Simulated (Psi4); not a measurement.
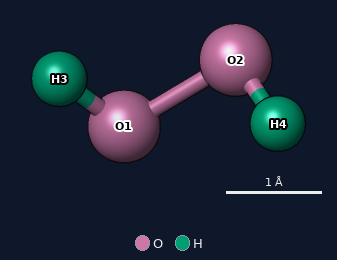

Fig. 1: The structure (ball-and-stick view, seen at a tilt; atoms are numbered from 1 in the order of the input). Bond lengths as drawn: H–O 0.96 Å and O–O 1.43 Å.

## Run report: H$_{2}$O$_{2}$, field calculation

The run: field calculation of H$_{2}$O$_{2}$. Method and program: CEPA(0)/jun-cc-pV(D+d)Z, RHF, DKH3, in an applied electric field (Psi4 1.11).

The geometry comes from this level: PBE0-D4/def2-TZVP.

## Input (run.py)
```python
import psi4

psi4.set_memory('1600 MB')
psi4.set_num_threads(1)
psi4.set_output_file('h2o2.out', False)

mol = psi4.geometry("""
0 1
O     -0.486800    -0.581100     0.030600
O      0.048300     0.728400     0.206900
H      0.186400    -1.117000     0.467400
H      0.252100     0.969800    -0.704900
units angstrom
symmetry c1
no_reorient
no_com
""")

psi4.set_options({
    'basis': 'jun-cc-pV(D+d)Z',
    'reference': 'rhf',
    'scf_type': 'df',
    'freeze_core': True,
    'perturb_h': True,
    'perturb_with': 'dipole',
    'perturb_dipole': [0.0, -0.005, 0.0],
    'relativistic': 'dkh',
    'dkh_order': 3,
})

e_tot, wfn = psi4.energy("cepa(0)", molecule=mol, return_wfn=True)
print('E =', round(e_tot, 9))
```

Launched with:
```bash
python run.py
```

## Log
```
Psi4 1.11 release

Relativistic analytic gradients are not implemented yet, re-routing to finite differences.

   => Loading Basis Set <=

    Name: JUN-CC-PV(D+D)Z
    Role: ORBITAL
    Keyword: BASIS

         ---------------------------------------------------------
                                   SCF
                              RHF Reference
                        1 Threads,   1525 MiB Core
         ---------------------------------------------------------

  ==> Geometry <==

    Molecular point group: c1
    Full point group: C1

    Geometry (in Angstrom), charge = 0, multiplicity = 1:

       Center              X                  Y                   Z               Mass
    ------------   -----------------  -----------------  -----------------  -----------------
         O           -0.486800000000    -0.581100000000     0.030600000000    15.994914619570
         O            0.048300000000     0.728400000000     0.206900000000    15.994914619570
         H            0.186400000000    -1.117000000000     0.467400000000     1.007825032230
         H            0.252100000000     0.969800000000    -0.704900000000     1.007825032230

  Running in c1 symmetry.

  Rotational constants: A =      4.90255  B =      0.88068  C =      0.83041 [cm^-1]
  Rotational constants: A = 146974.69243  B =  26402.17788  C =  24895.16185 [MHz]
  Nuclear repulsion =   37.273375345811509

  Charge       = 0
  Multiplicity = 1
  Electrons    = 18
  Nalpha       = 9
  Nbeta        = 9

  ==> Algorithm <==

  SCF Algorithm Type is DF.
  DIIS enabled.
  MOM disabled.
  Fractional occupation disabled.
  Guess Type is SAD.
  Energy threshold   = 1.00e-08
  Density threshold  = 1.00e-08
  Integral threshold = 1.00e-12

  ==> Primary Basis <==

  Basis Set: JUN-CC-PV(D+D)Z
    Blend: JUN-CC-PV(D+D)Z
    Number of shells: 22
    Number of basis functions: 46
    Number of Cartesian functions: 48
    Spherical Harmonics?: true
    Max angular momentum: 2

   => Loading Basis Set <=

    Name: (JUN-CC-PV(D+D)Z AUX)
    Role: JKFIT
    Keyword: DF_BASIS_SCF

   => Loading Basis Set <=

    Name: (JUN-CC-PV(D+D)Z AUX)
    Role: DECON
    Keyword: BASIS_RELATIVISTIC

  ==> Integral Setup <==

  DFHelper Memory: AOs need 0.004 GiB; user supplied 1.118 GiB.
  SCF_SUBTYPE=INCORE selected. In-core MEM_DF algorithm will be used.
  Using in-core AOs.

  ==> MemDFJK: Density-Fitted J/K Matrices <==

    J tasked:                   Yes
    K tasked:                   Yes
    wK tasked:                   No
    Memory [MiB]:              1144
    Algorithm:                 Core
    Schwarz Cutoff:           1E-12
    Mask sparsity (%):       0.0000
    Fitting Condition:        1E-10

   => Auxiliary Basis Set <=

  Basis Set: (JUN-CC-PV(D+D)Z AUX)
    Blend: JUN-CC-PVDZ-JKFIT
    Number of shells: 72
    Number of basis functions: 204
    Number of Cartesian functions: 232
    Spherical Harmonics?: true
    Max angular momentum: 3

  Perturbing V by -0.005000 mu(y).
    Computing 3-order Douglas-Kroll-Hess integrals.
    Adding Douglas-Kroll-Hess corrections to the potential integrals.
  Minimum eigenvalue in the overlap matrix is 2.4471493697E-03.
  Reciprocal condition number of the overlap matrix is 4.7237767856E-04.
    Using symmetric orthogonalization.

  ==> Pre-Iterations <==

  SCF Guess: Superposition of Atomic Densities via on-the-fly atomic UHF (no occupation information).

   -------------------------
    Irrep   Nso     Nmo
   -------------------------
     A         46      46
   -------------------------
    Total      46      46
   -------------------------

  ==> Iterations <==

                           Total Energy        Delta E     RMS |[F,P]|

   @DF-RHF iter SAD:  -150.14382957604545   -1.50144e+02   0.00000e+00
   @DF-RHF iter   1:  -150.84153848970578   -6.97709e-01   6.98267e-03 ADIIS/DIIS
   @DF-RHF iter   2:  -150.88531377523958   -4.37753e-02   2.49535e-03 ADIIS/DIIS
   @DF-RHF iter   3:  -150.89006604326445   -4.75227e-03   6.40877e-04 ADIIS/DIIS
   @DF-RHF iter   4:  -150.89053892001510   -4.72877e-04   1.62380e-04 ADIIS/DIIS
   @DF-RHF iter   5:  -150.89058101913747   -4.20991e-05   4.00401e-05 DIIS
   @DF-RHF iter   6:  -150.89058355755361   -2.53842e-06   2.09379e-05 DIIS
   @DF-RHF iter   7:  -150.89058428185058   -7.24297e-07   5.52924e-06 DIIS
   @DF-RHF iter   8:  -150.89058441428313   -1.32433e-07   2.08758e-06 DIIS
   @DF-RHF iter   9:  -150.89058443799300   -2.37099e-08   6.92069e-07 DIIS
   @DF-RHF iter  10:  -150.89058444057838   -2.58538e-09   1.41040e-07 DIIS
   @DF-RHF iter  11:  -150.89058444065878   -8.04050e-11   2.51184e-08 DIIS
   @DF-RHF iter  12:  -150.89058444066086   -2.07478e-12   7.39724e-09 DIIS
  Energy and wave function converged.

  ==> Post-Iterations <==

    Orbital Energies [Eh]
    ---------------------

    Doubly Occupied:

       1A    -20.659616     2A    -20.656511     3A     -1.496499
       4A     -1.219036     5A     -0.725305     6A     -0.717291
       7A     -0.618547     8A     -0.518867     9A     -0.485182

    Virtual:

      10A      0.106784    11A      0.149821    12A      0.176215
      13A      0.200359    14A      0.234518    15A      0.242487
      16A      0.247389    17A      0.300957    18A      0.309463
      19A      0.378402    20A      0.448240    21A      0.964118
      22A      0.987116    23A      1.244166    24A      1.297447
      25A      1.307789    26A      1.354514    27A      1.380821
      28A      1.460304    29A      1.474313    30A      1.523327
      31A      1.660589    32A      1.742968    33A      1.997894
      34A      2.198365    35A      2.464792    36A      2.481618
      37A      2.732178    38A      2.774361    39A      2.861186
      40A      3.224997    41A      3.282807    42A      3.468572
      43A      3.564354    44A      3.927519    45A      3.964560
      46A      4.250097

    Final Occupation by Irrep:
              A
    DOCC [     9 ]
    NA   [     9 ]
    NB   [     9 ]

  @DF-RHF Final Energy:  -150.89058444066086

   => Energetics <=

    Nuclear Repulsion Energy =             37.2733753458115089
    One-Electron Energy =                -282.1342084600531734
    Two-Electron Energy =                  93.9702486735808264
    Total Energy =                       -150.8905844406608594

Computation Completed

Properties will be evaluated at   0.000000,   0.000000,   0.000000 [a0]

Properties computed using the SCF density matrix

 Multipole Moments:

 ------------------------------------------------------------------------------------
     Multipole            Electronic (a.u.)      Nuclear  (a.u.)        Total (a.u.)
 ------------------------------------------------------------------------------------

 L = 1.  Multiply by 2.5417464519 to convert [e a0] to [Debye]
 Dipole X            :          6.4800475           -5.8005143            0.6795332
 Dipole Y            :         -2.0910662            1.9486856           -0.1423806
 Dipole Z            :         -3.5076556            3.1416697           -0.3659859
 Magnitude           :                                                    0.7848460

 ------------------------------------------------------------------------------------

	total time  =          0 seconds =       0.00 minutes
   => Loading Basis Set <=

    Name: (JUN-CC-PV(D+D)Z AUX)
    Role: DECON
    Keyword: BASIS_RELATIVISTIC

 MINTS: Wrapper to libmints.

   Calculation information:
      Number of threads:                 1
      Number of atoms:                   4
      Number of AO shells:              22
      Number of SO shells:              22
      Number of primitives:             58
      Number of atomic orbitals:        48
      Number of basis functions:        46

      Number of irreps:                  1
      Integral cutoff                 1.00e-12
      Number of functions per irrep: [  46 ]

 OEINTS: Overlap, kinetic, potential, dipole, and quadrupole integrals
         stored in file 35.

      Computing two-electron integrals...done
      Computed 559317 non-zero two-electron integrals.
        Stored in file 33.

        ==> Transform all two-electron integrals <==

	Presorting SO-basis two-electron integrals.
	Sorting File: SO Ints (nn|nn) nbuckets = 1
	Constructing frozen core operators
	Starting first half-transformation.
	Sorting half-transformed integrals.
	First half integral transformation complete.
	Starting second half-transformation.
	Two-electron integral transformation complete.

	total time  =          0 seconds =       0.00 minutes

        **********************************************************
        *                                                        *
        *                   CCSD Integral Sort                   *
        *                                                        *
        **********************************************************

        CC integral sort will use                     22.62 mb

        Number of (ab|cd) temporary files:                2
        Number of (ab|ci) temporary files:                3
        Starting temporary file number:                 270

        Initial sort........done.

        Sort (IJ|KL)........done.
        Sort (IJ|KA) 1/2....done.
        Sort (IJ|KA) 2/2....done.
        Sort (IA|JB)........done.
        Sort (IJ|AB)........done.
        Sort (IA|BC) 1/3....done.
        Sort (IA|BC) 2/3....done.
        Sort (IA|BC) 3/3....done.
        Sort (AB|CD) 1/2....done.
        Sort (AB|CD) 2/2....done.

	total time  =          0 seconds =       0.00 minutes

        *******************************************************
        *                                                     *
        *                       CEPA(0)                       *
        *        Coupled Electron Pair Approximation          *
        *                  (Linearized CCSD)                  *
        *                                                     *
        *                                                     *
        *******************************************************

  ==> Input parameters <==

        Freeze core orbitals?                 yes
        Use frozen natural orbitals?           no
        r_convergence:                  1.000e-07
        e_convergence:                  1.000e-06
        Number of DIIS vectors:                 8
        Number of frozen core orbitals:         2
        Number of active occupied orbitals:     7
        Number of active virtual orbitals:     37
        Number of frozen virtual orbitals:      0

  ==> Memory <==

        available memory =                           1525.88 mb
        minimum memory requirements for QCISD =         1.56 mb
        (T) algorithm:                                  1.14 mb (low-memory)
        memory requirements for QCISD(T) =              1.14 mb

  ==> Define tiling <==

        v(ab,cd) diagrams will be evaluated in   1 blocks.
        v(ab,ci) diagrams will be evaluated in   1 blocks over ov2.
        v(ab,ci) diagrams will be evaluated in   1 blocks over ov.

  Allocate cpu memory (     5.33 mb).....done.
  Initialize cpu memory..................done.

  Begin CEPA(0) iterations

   Iter  DIIS          Energy       d(Energy)          |d(T)|     time
      0   0 1   -0.3936568308   -0.3936568308    0.2829474832        0
      1   1 1   -0.3995570334   -0.0059002026    0.0566360088        0
      2   2 1   -0.4147321485   -0.0151751152    0.0258020720        0
      3   3 1   -0.4172089574   -0.0024768089    0.0125631464        0
      4   4 1   -0.4180069583   -0.0007980009    0.0038677056        0
      5   5 1   -0.4180847781   -0.0000778198    0.0018641912        0
      6   6 1   -0.4181026695   -0.0000178914    0.0009333267        0
      7   7 1   -0.4181079692   -0.0000052998    0.0005155886        0
      8   8 1   -0.4181096417   -0.0000016725    0.0003322841        0
      9   8 2   -0.4181104483   -0.0000008066    0.0002307002        0
     10   8 3   -0.4181108957   -0.0000004475    0.0001494836        0
     11   8 4   -0.4181111492   -0.0000002535    0.0000642804        0
     12   8 5   -0.4181111893   -0.0000000400    0.0000260841        0
     13   8 6   -0.4181111940   -0.0000000047    0.0000097499        0
     14   8 7   -0.4181111944   -0.0000000004    0.0000039551        0
     15   8 8   -0.4181111945   -0.0000000001    0.0000018025        0
     16   8 1   -0.4181111945   -0.0000000000    0.0000007751        0
     17   8 2   -0.4181111945   -0.0000000000    0.0000004071        0
     18   8 3   -0.4181111945   -0.0000000000    0.0000002424        1
     19   8 4   -0.4181111945   -0.0000000000    0.0000001334        0
     20   8 5   -0.4181111945   -0.0000000000    0.0000000770        0

  CEPA(0) iterations converged!

  CEPA(0) variational energy:      -0.418111194516
  CEPA(0) transition energy:       -0.418111193933

        OS SCS-MP2 correlation energy:          -0.351009301459
        SS SCS-MP2 correlation energy:          -0.033716359856
        SCS-MP2 correlation energy:             -0.384725661315
      * SCS-MP2 total energy:                 -151.275310101975

        OS MP2 correlation energy:              -0.292507751216
        SS MP2 correlation energy:              -0.101149079567
        MP2 correlation energy:                 -0.393656830783
      * MP2 total energy:                     -151.284241271443

        OS CEPA(0) correlation energy:          -0.330601023680
        SS CEPA(0) correlation energy:          -0.087510170253
        CEPA(0) correlation energy:             -0.418111194516
      * CEPA(0) total energy:                 -151.308695635177

  Total time for CEPA(0) iterations:       0.26 s (user)
                                        0.21 s (system)
                                           1 s (total)

  Time per iteration:                   0.01 s (user)
                                        0.01 s (system)
                                        0.05 s (total)

	total time  =          1 seconds =       0.02 minutes
```

## Standard output
```
E = -151.308695635
```

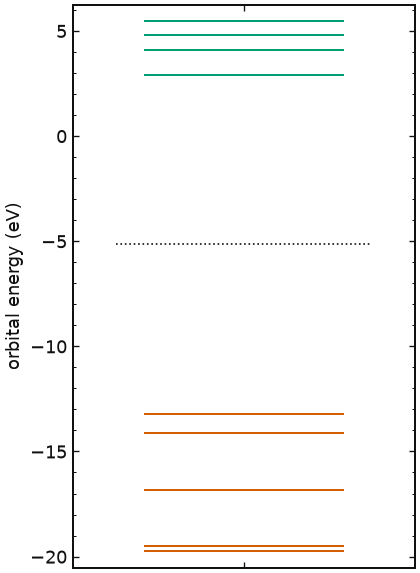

Fig. 2: Orbital energies near the frontier (SCF reference); the dotted line parts filled from empty levels, and levels within 0.02 eV of each other stand side by side. Highest filled −13.20 eV, lowest empty 2.91 eV, 16.11 eV apart.

## Results in brief

```tsv
quantity	value
outcome	converged
total energy	−151.308696 hartree
SCF energy	−150.890584 hartree
MP2 energy	−151.284241 hartree
correlation energy	−0.418111 hartree
basis functions	46
HOMO of the SCF reference	−13.20 eV
LUMO of the SCF reference	2.91 eV
hardware	1 thread of AMD EPYC (Zen 3), 24 GiB of memory available, shared host
wall time	3 s
peak memory	0.22 GiB
```
